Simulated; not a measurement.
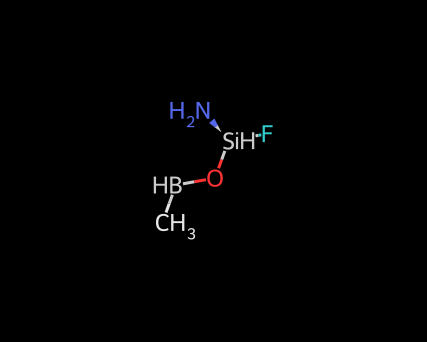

The picture comes from a calculation with the program.

Skeletal drawing of a molecule.

> Give its SMILES.

CBO[Si@@H](N)F

> Give the formula, hydrogens included.

CH7BFNOSi.

> An optimisation with PBE0-D4/def2-TZVP gave a structure of which point group?

C1.

Time and hardware: the PBE0-D4/def2-TZVP relaxation behind this (13 atoms in its input) took 32 s on one NVIDIA H100 GPU, with 2 threads of AMD EPYC 7R13. The host and GPU were shared with other jobs. The program was a development build.
